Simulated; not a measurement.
## Molecular dynamics, with input and output: SiNH$_{7}$Cl$_{2}$O (part 1 of 3)

The run: molecular dynamics of SiNH$_{7}$Cl$_{2}$O. Method and program: UKS BHLYP-D4/STO-3G.

It belongs to a series of runs on one base structure; here: dynamics from the start. Figures and captions count atoms from 1; the log counts them from 0 in places.

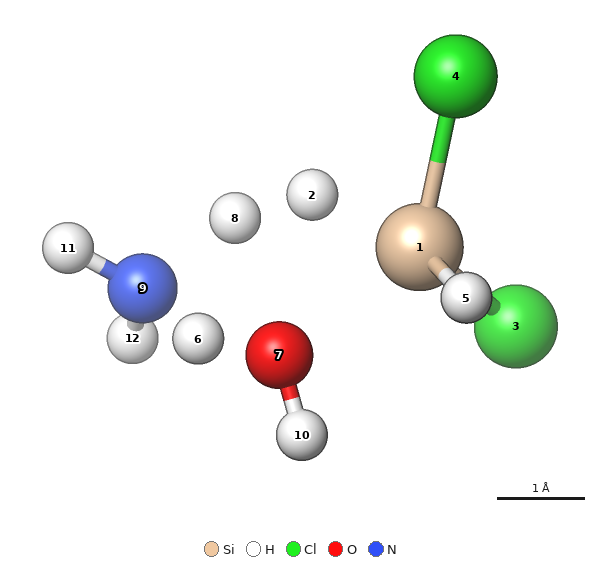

Fig. 1: The input geometry (ball-and-stick view, seen at a tilt; atoms are numbered from 1 in the order of the input). Bond lengths as drawn: Cl–Si 2.04 to 2.05 Å, H–N 1.01 Å, H–O 0.96 Å and H–Si 1.47 Å.

### Input file
```yaml
crystal:
  periodic: [false, false, false]
  atoms:
    - { symbol: Si, position_ang: [-0.8628, 1.3153, 0.4284] }
    - { symbol: H, position_ang: [-0.8799, -0.5516, 0.5735] }
    - { symbol: Cl, position_ang: [-2.128, 1.2515, -1.1649] }
    - { symbol: Cl, position_ang: [-1.6937, 1.3947, 2.3038] }
    - { symbol: H, position_ang: [-0.3572, 2.6924, 0.3773] }
    - { symbol: H, position_ang: [1.1419, -0.472, -0.3956] }
    - { symbol: O, position_ang: [0.9928, 0.7959, -0.3175] }
    - { symbol: H, position_ang: [-0.3011, -1.3048, 0.3107] }
    - { symbol: "N", position_ang: [0.8309, -1.7638, -0.2417] }
    - { symbol: H, position_ang: [1.1498, 1.1912, -1.1738] }
    - { symbol: H, position_ang: [1.4238, -2.2702, 0.3955] }
    - { symbol: H, position_ang: [0.6835, -2.2787, -1.0957] }
magnetization:
  spin_polarized: true
basis:
  gaussian: { orbitals: STO-3G }
hamiltonian:
  xc: { name: BHLYP }
  dispersion: d4
md:
  timestep: 0.5
  n_steps: 150
  ensemble: nve
  temperature: 300.0
  initial_velocities: maxwell_boltzmann
  seed: 937215
```

Machine: 1 thread of Intel Xeon @ 3.00GHz (Skylake/Cascade Lake), 16 GiB of memory available, shared host.

Run as:
```bash
dft run input.yaml --threads 1 --pin off --max-ram 2048MiB --backend cpu --events-out ev --progress --plain --runs-dir out
```

### The program's output
```
Engine: dft, x86_64-unknown-linux-gnu
Functional definition: BHLYP
  parameter a = 0.5
  exchange = (1 - a)*b88_x + a*exact_x
  correlation = lyp_c
586 factors; integrals over basis functions are off by at most 8.7e-6 eV
mean field evaluation 1: about -36156.0173 eV, gradient 2.1e1 eV
mean field evaluation 2: about -36157.9484 eV, gradient 1.5e1 eV
mean field evaluation 4: about -36159.5513 eV, gradient 3.2e-1 eV
mean field evaluation 8: about -36159.6032 eV, gradient 5.1e-3 eV
mean field -36159.60318313 eV, -1328.8409071205 hartree, gradient 3.1e-5 eV, S^2 0.000000; 0 other end points of the search recorded, 0 dependent functions left out
the calculation of the forces begins
reference -36159.60333799 eV, -1328.8409128118 hartree; 35, 35 occupied and 9, 9 virtual orbitals, 586 factors
md step     0: t =     0.00 fs  T =   300.0 K  F+E_penalty+E_count = -36159.96507547 eV  E_kin = 0.387780 eV  conserved = -36159.57729548 eV  (25 SCF iters)
these checks for a lower state are left out or cut short: starts, cluster_reference, orbital_swaps, neighbouring_geometries, increment
586 factors; integrals over basis functions are off by at most 8.7e-6 eV
mean field evaluation 16: about -36159.6368 eV, gradient 1.4e-3 eV
mean field -36159.63679083 eV, -1328.8421421810 hartree, gradient 9.5e-6 eV, S^2 0.000000; 0 other end points of the search recorded, 0 dependent functions left out
the calculation of the forces begins
reference -36159.63694570 eV, -1328.8421478722 hartree; 35, 35 occupied and 9, 9 virtual orbitals, 586 factors
md step     1: t =     0.50 fs  T =   326.3 K  F+E_penalty+E_count = -36159.99990409 eV  E_kin = 0.421739 eV  conserved = -36159.57816536 eV  (25 SCF iters, 3 dispersion substeps)
[... from here on the SCF iterations and repeated set-up lines of each step are left out, up to the last step ...]
md step     2: t =     1.00 fs  T =   389.8 K  F+E_penalty+E_count = -36160.08409352 eV  E_kin = 0.503810 eV  conserved = -36159.58028391 eV  (30 SCF iters, 3 dispersion substeps)
md step     3: t =     1.50 fs  T =   466.8 K  F+E_penalty+E_count = -36160.18557118 eV  E_kin = 0.603388 eV  conserved = -36159.58218270 eV  (29 SCF iters, 3 dispersion substeps)
md step     4: t =     2.00 fs  T =   535.6 K  F+E_penalty+E_count = -36160.27511523 eV  E_kin = 0.692364 eV  conserved = -36159.58275097 eV  (28 SCF iters, 3 dispersion substeps)
md step     5: t =     2.50 fs  T =   589.0 K  F+E_penalty+E_count = -36160.34331036 eV  E_kin = 0.761331 eV  conserved = -36159.58197968 eV  (28 SCF iters, 3 dispersion substeps)
md step     6: t =     3.00 fs  T =   635.3 K  F+E_penalty+E_count = -36160.40188099 eV  E_kin = 0.821196 eV  conserved = -36159.58068452 eV  (29 SCF iters, 3 dispersion substeps)
md step     7: t =     3.50 fs  T =   690.6 K  F+E_penalty+E_count = -36160.47254891 eV  E_kin = 0.892702 eV  conserved = -36159.57984656 eV  (28 SCF iters, 3 dispersion substeps)
md step     8: t =     4.00 fs  T =   768.3 K  F+E_penalty+E_count = -36160.57305693 eV  E_kin = 0.993093 eV  conserved = -36159.57996358 eV  (29 SCF iters, 3 dispersion substeps)
md step     9: t =     4.50 fs  T =   874.4 K  F+E_penalty+E_count = -36160.71076307 eV  E_kin = 1.130258 eV  conserved = -36159.58050547 eV  (29 SCF iters, 3 dispersion substeps)
md step    10: t =     5.00 fs  T =  1014.1 K  F+E_penalty+E_count = -36160.89100545 eV  E_kin = 1.310815 eV  conserved = -36159.58019053 eV  (26 SCF iters, 3 dispersion substeps)
md step    11: t =     5.50 fs  T =  1200.5 K  F+E_penalty+E_count = -36161.13092998 eV  E_kin = 1.551816 eV  conserved = -36159.57911348 eV  (26 SCF iters, 3 dispersion substeps)
md step    12: t =     6.00 fs  T =  1447.1 K  F+E_penalty+E_count = -36161.45133300 eV  E_kin = 1.870524 eV  conserved = -36159.58080883 eV  (26 SCF iters, 3 dispersion substeps)
md step    13: t =     6.50 fs  T =  1732.0 K  F+E_penalty+E_count = -36161.82760590 eV  E_kin = 2.238784 eV  conserved = -36159.58882205 eV  (26 SCF iters, 3 dispersion substeps)
md step    14: t =     7.00 fs  T =  1970.2 K  F+E_penalty+E_count = -36162.14695792 eV  E_kin = 2.546710 eV  conserved = -36159.60024836 eV  (25 SCF iters, 3 dispersion substeps)
md step    15: t =     7.50 fs  T =  2046.8 K  F+E_penalty+E_count = -36162.25349014 eV  E_kin = 2.645748 eV  conserved = -36159.60774177 eV  (26 SCF iters, 3 dispersion substeps)
md step    16: t =     8.00 fs  T =  1894.4 K  F+E_penalty+E_count = -36162.05495374 eV  E_kin = 2.448670 eV  conserved = -36159.60628394 eV  (26 SCF iters, 3 dispersion substeps)
md step    17: t =     8.50 fs  T =  1549.4 K  F+E_penalty+E_count = -36161.59812883 eV  E_kin = 2.002777 eV  conserved = -36159.59535191 eV  (26 SCF iters, 3 dispersion substeps)
md step    18: t =     9.00 fs  T =  1154.5 K  F+E_penalty+E_count = -36161.07201826 eV  E_kin = 1.492352 eV  conserved = -36159.57966579 eV  (24 SCF iters, 3 dispersion substeps)
md step    19: t =     9.50 fs  T =   896.2 K  F+E_penalty+E_count = -36160.72744778 eV  E_kin = 1.158483 eV  conserved = -36159.56896467 eV  (26 SCF iters, 3 dispersion substeps)
md step    20: t =    10.00 fs  T =   895.6 K  F+E_penalty+E_count = -36160.72891810 eV  E_kin = 1.157706 eV  conserved = -36159.57121247 eV  (26 SCF iters, 3 dispersion substeps)
md step    21: t =    10.50 fs  T =  1127.1 K  F+E_penalty+E_count = -36161.04082794 eV  E_kin = 1.456877 eV  conserved = -36159.58395092 eV  (26 SCF iters, 3 dispersion substeps)
md step    22: t =    11.00 fs  T =  1445.5 K  F+E_penalty+E_count = -36161.46471890 eV  E_kin = 1.868496 eV  conserved = -36159.59622243 eV  (27 SCF iters, 3 dispersion substeps)
md step    23: t =    11.50 fs  T =  1699.0 K  F+E_penalty+E_count = -36161.79658287 eV  E_kin = 2.196117 eV  conserved = -36159.60046597 eV  (28 SCF iters, 3 dispersion substeps)
md step    24: t =    12.00 fs  T =  1814.2 K  F+E_penalty+E_count = -36161.94279007 eV  E_kin = 2.344985 eV  conserved = -36159.59780524 eV  (28 SCF iters, 3 dispersion substeps)
md step    25: t =    12.50 fs  T =  1796.9 K  F+E_penalty+E_count = -36161.91558822 eV  E_kin = 2.322621 eV  conserved = -36159.59296689 eV  (28 SCF iters, 3 dispersion substeps)
md step    26: t =    13.00 fs  T =  1687.3 K  F+E_penalty+E_count = -36161.77007061 eV  E_kin = 2.181063 eV  conserved = -36159.58900746 eV  (27 SCF iters, 3 dispersion substeps)
md step    27: t =    13.50 fs  T =  1525.9 K  F+E_penalty+E_count = -36161.55851791 eV  E_kin = 1.972324 eV  conserved = -36159.58619395 eV  (28 SCF iters, 3 dispersion substeps)
md step    28: t =    14.00 fs  T =  1346.2 K  F+E_penalty+E_count = -36161.32344431 eV  E_kin = 1.740140 eV  conserved = -36159.58330475 eV  (27 SCF iters, 3 dispersion substeps)
md step    29: t =    14.50 fs  T =  1184.9 K  F+E_penalty+E_count = -36161.11157588 eV  E_kin = 1.531567 eV  conserved = -36159.58000863 eV  (27 SCF iters, 3 dispersion substeps)
md step    30: t =    15.00 fs  T =  1080.0 K  F+E_penalty+E_count = -36160.97435142 eV  E_kin = 1.395980 eV  conserved = -36159.57837093 eV  (27 SCF iters, 3 dispersion substeps)
md step    31: t =    15.50 fs  T =  1048.7 K  F+E_penalty+E_count = -36160.93589616 eV  E_kin = 1.355573 eV  conserved = -36159.58032322 eV  (27 SCF iters, 3 dispersion substeps)
md step    32: t =    16.00 fs  T =  1070.2 K  F+E_penalty+E_count = -36160.96714752 eV  E_kin = 1.383375 eV  conserved = -36159.58377262 eV  (27 SCF iters, 3 dispersion substeps)
md step    33: t =    16.50 fs  T =  1107.9 K  F+E_penalty+E_count = -36161.01702117 eV  E_kin = 1.432065 eV  conserved = -36159.58495582 eV  (28 SCF iters, 3 dispersion substeps)
md step    34: t =    17.00 fs  T =  1145.5 K  F+E_penalty+E_count = -36161.06436971 eV  E_kin = 1.480691 eV  conserved = -36159.58367833 eV  (27 SCF iters, 3 dispersion substeps)
md step    35: t =    17.50 fs  T =  1190.6 K  F+E_penalty+E_count = -36161.12182756 eV  E_kin = 1.538961 eV  conserved = -36159.58286654 eV  (27 SCF iters, 3 dispersion substeps)
md step    36: t =    18.00 fs  T =  1247.8 K  F+E_penalty+E_count = -36161.19701496 eV  E_kin = 1.612860 eV  conserved = -36159.58415479 eV  (25 SCF iters, 3 dispersion substeps)
md step    37: t =    18.50 fs  T =  1302.7 K  F+E_penalty+E_count = -36161.27013863 eV  E_kin = 1.683911 eV  conserved = -36159.58622726 eV  (27 SCF iters, 3 dispersion substeps)
md step    38: t =    19.00 fs  T =  1334.6 K  F+E_penalty+E_count = -36161.31211272 eV  E_kin = 1.725061 eV  conserved = -36159.58705160 eV  (27 SCF iters, 3 dispersion substeps)
md step    39: t =    19.50 fs  T =  1335.6 K  F+E_penalty+E_count = -36161.31242318 eV  E_kin = 1.726386 eV  conserved = -36159.58603682 eV  (27 SCF iters, 3 dispersion substeps)
md step    40: t =    20.00 fs  T =  1317.9 K  F+E_penalty+E_count = -36161.28769109 eV  E_kin = 1.703538 eV  conserved = -36159.58415354 eV  (27 SCF iters, 3 dispersion substeps)
md step    41: t =    20.50 fs  T =  1304.1 K  F+E_penalty+E_count = -36161.26887705 eV  E_kin = 1.685679 eV  conserved = -36159.58319798 eV  (26 SCF iters, 3 dispersion substeps)
md step    42: t =    21.00 fs  T =  1307.6 K  F+E_penalty+E_count = -36161.27511056 eV  E_kin = 1.690206 eV  conserved = -36159.58490435 eV  (26 SCF iters, 3 dispersion substeps)
md step    43: t =    21.50 fs  T =  1314.4 K  F+E_penalty+E_count = -36161.28863847 eV  E_kin = 1.698972 eV  conserved = -36159.58966615 eV  (26 SCF iters, 3 dispersion substeps)
md step    44: t =    22.00 fs  T =  1281.5 K  F+E_penalty+E_count = -36161.25145233 eV  E_kin = 1.656414 eV  conserved = -36159.59503832 eV  (26 SCF iters, 3 dispersion substeps)
md step    45: t =    22.50 fs  T =  1166.5 K  F+E_penalty+E_count = -36161.10369012 eV  E_kin = 1.507840 eV  conserved = -36159.59584966 eV  (26 SCF iters, 3 dispersion substeps)
md step    46: t =    23.00 fs  T =   981.5 K  F+E_penalty+E_count = -36160.85712380 eV  E_kin = 1.268719 eV  conserved = -36159.58840443 eV  (25 SCF iters, 3 dispersion substeps)
md step    47: t =    23.50 fs  T =   821.6 K  F+E_penalty+E_count = -36160.63931317 eV  E_kin = 1.062044 eV  conserved = -36159.57726891 eV  (26 SCF iters, 3 dispersion substeps)
md step    48: t =    24.00 fs  T =   808.9 K  F+E_penalty+E_count = -36160.61951244 eV  E_kin = 1.045593 eV  conserved = -36159.57391941 eV  (25 SCF iters, 3 dispersion substeps)
md step    49: t =    24.50 fs  T =   979.6 K  F+E_penalty+E_count = -36160.84843127 eV  E_kin = 1.266177 eV  conserved = -36159.58225413 eV  (25 SCF iters, 3 dispersion substeps)
md step    50: t =    25.00 fs  T =  1247.5 K  F+E_penalty+E_count = -36161.20539863 eV  E_kin = 1.612552 eV  conserved = -36159.59284687 eV  (25 SCF iters, 3 dispersion substeps)
md step    51: t =    25.50 fs  T =  1491.3 K  F+E_penalty+E_count = -36161.52471294 eV  E_kin = 1.927603 eV  conserved = -36159.59711024 eV  (26 SCF iters, 3 dispersion substeps)
md step    52: t =    26.00 fs  T =  1642.5 K  F+E_penalty+E_count = -36161.71939773 eV  E_kin = 2.123089 eV  conserved = -36159.59630904 eV  (26 SCF iters, 3 dispersion substeps)
md step    53: t =    26.50 fs  T =  1687.6 K  F+E_penalty+E_count = -36161.77611097 eV  E_kin = 2.181332 eV  conserved = -36159.59477921 eV  (26 SCF iters, 3 dispersion substeps)
md step    54: t =    27.00 fs  T =  1630.3 K  F+E_penalty+E_count = -36161.70059634 eV  E_kin = 2.107382 eV  conserved = -36159.59321482 eV  (26 SCF iters, 3 dispersion substeps)
md step    55: t =    27.50 fs  T =  1481.8 K  F+E_penalty+E_count = -36161.50570051 eV  E_kin = 1.915430 eV  conserved = -36159.59027047 eV  (27 SCF iters, 3 dispersion substeps)
md step    56: t =    28.00 fs  T =  1270.3 K  F+E_penalty+E_count = -36161.22790594 eV  E_kin = 1.642042 eV  conserved = -36159.58586395 eV  (24 SCF iters, 3 dispersion substeps)
md step    57: t =    28.50 fs  T =  1042.2 K  F+E_penalty+E_count = -36160.92843037 eV  E_kin = 1.347117 eV  conserved = -36159.58131303 eV  (27 SCF iters, 3 dispersion substeps)
md step    58: t =    29.00 fs  T =   847.7 K  F+E_penalty+E_count = -36160.67372801 eV  E_kin = 1.095694 eV  conserved = -36159.57803390 eV  (27 SCF iters, 3 dispersion substeps)
md step    59: t =    29.50 fs  T =   723.9 K  F+E_penalty+E_count = -36160.51250676 eV  E_kin = 0.935731 eV  conserved = -36159.57677589 eV  (28 SCF iters, 3 dispersion substeps)
md step    60: t =    30.00 fs  T =   685.0 K  F+E_penalty+E_count = -36160.46295212 eV  E_kin = 0.885390 eV  conserved = -36159.57756220 eV  (28 SCF iters, 3 dispersion substeps)
md step    61: t =    30.50 fs  T =   722.0 K  F+E_penalty+E_count = -36160.51317155 eV  E_kin = 0.933313 eV  conserved = -36159.57985845 eV  (28 SCF iters, 3 dispersion substeps)
md step    62: t =    31.00 fs  T =   810.2 K  F+E_penalty+E_count = -36160.62982775 eV  E_kin = 1.047254 eV  conserved = -36159.58257334 eV  (28 SCF iters, 3 dispersion substeps)
md step    63: t =    31.50 fs  T =   920.8 K  F+E_penalty+E_count = -36160.77450943 eV  E_kin = 1.190188 eV  conserved = -36159.58432155 eV  (27 SCF iters, 3 dispersion substeps)
md step    64: t =    32.00 fs  T =  1036.5 K  F+E_penalty+E_count = -36160.92417833 eV  E_kin = 1.339836 eV  conserved = -36159.58434263 eV  (28 SCF iters, 3 dispersion substeps)
md step    65: t =    32.50 fs  T =  1159.2 K  F+E_penalty+E_count = -36161.08195823 eV  E_kin = 1.498442 eV  conserved = -36159.58351641 eV  (27 SCF iters, 3 dispersion substeps)
md step    66: t =    33.00 fs  T =  1299.9 K  F+E_penalty+E_count = -36161.26403718 eV  E_kin = 1.680277 eV  conserved = -36159.58376048 eV  (27 SCF iters, 3 dispersion substeps)
md step    67: t =    33.50 fs  T =  1459.2 K  F+E_penalty+E_count = -36161.47163904 eV  E_kin = 1.886137 eV  conserved = -36159.58550174 eV  (27 SCF iters, 3 dispersion substeps)
md step    68: t =    34.00 fs  T =  1622.8 K  F+E_penalty+E_count = -36161.68480415 eV  E_kin = 2.097597 eV  conserved = -36159.58720715 eV  (26 SCF iters, 3 dispersion substeps)
md step    69: t =    34.50 fs  T =  1774.6 K  F+E_penalty+E_count = -36161.88261098 eV  E_kin = 2.293903 eV  conserved = -36159.58870841 eV  (26 SCF iters, 3 dispersion substeps)
md step    70: t =    35.00 fs  T =  1896.2 K  F+E_penalty+E_count = -36162.04363531 eV  E_kin = 2.451009 eV  conserved = -36159.59262605 eV  (26 SCF iters, 3 dispersion substeps)
md step    71: t =    35.50 fs  T =  1944.7 K  F+E_penalty+E_count = -36162.11307083 eV  E_kin = 2.513673 eV  conserved = -36159.59939832 eV  (26 SCF iters, 3 dispersion substeps)
md step    72: t =    36.00 fs  T =  1855.5 K  F+E_penalty+E_count = -36162.00216526 eV  E_kin = 2.398471 eV  conserved = -36159.60369414 eV  (26 SCF iters, 3 dispersion substeps)
md step    73: t =    36.50 fs  T =  1598.6 K  F+E_penalty+E_count = -36161.66518437 eV  E_kin = 2.066355 eV  conserved = -36159.59882960 eV  (26 SCF iters, 3 dispersion substeps)
md step    74: t =    37.00 fs  T =  1242.8 K  F+E_penalty+E_count = -36161.19104297 eV  E_kin = 1.606381 eV  conserved = -36159.58466197 eV  (23 SCF iters, 3 dispersion substeps)
md step    75: t =    37.50 fs  T =   948.7 K  F+E_penalty+E_count = -36160.79729328 eV  E_kin = 1.226300 eV  conserved = -36159.57099362 eV  (26 SCF iters, 3 dispersion substeps)
md step    76: t =    38.00 fs  T =   863.7 K  F+E_penalty+E_count = -36160.68562702 eV  E_kin = 1.116371 eV  conserved = -36159.56925569 eV  (26 SCF iters, 3 dispersion substeps)
md step    77: t =    38.50 fs  T =  1008.4 K  F+E_penalty+E_count = -36160.88228390 eV  E_kin = 1.303411 eV  conserved = -36159.57887293 eV  (26 SCF iters, 3 dispersion substeps)
md step    78: t =    39.00 fs  T =  1279.0 K  F+E_penalty+E_count = -36161.24283180 eV  E_kin = 1.653261 eV  conserved = -36159.58957049 eV  (27 SCF iters, 3 dispersion substeps)
md step    79: t =    39.50 fs  T =  1547.1 K  F+E_penalty+E_count = -36161.59431802 eV  E_kin = 1.999802 eV  conserved = -36159.59451590 eV  (26 SCF iters, 3 dispersion substeps)
md step    80: t =    40.00 fs  T =  1738.1 K  F+E_penalty+E_count = -36161.84072750 eV  E_kin = 2.246657 eV  conserved = -36159.59407067 eV  (26 SCF iters, 3 dispersion substeps)
md step    81: t =    40.50 fs  T =  1838.4 K  F+E_penalty+E_count = -36161.96785704 eV  E_kin = 2.376306 eV  conserved = -36159.59155130 eV  (26 SCF iters, 3 dispersion substeps)
md step    82: t =    41.00 fs  T =  1863.3 K  F+E_penalty+E_count = -36161.99848656 eV  E_kin = 2.408505 eV  conserved = -36159.58998153 eV  (26 SCF iters, 3 dispersion substeps)
```

The BHLYP-D4/STO-3G dynamics run behind this (12 atoms in its input) took 10 min of wall time on one thread of Intel Xeon Platinum 8275CL (Skylake/Cascade Lake). The machine was shared with other jobs. The program was a development build.
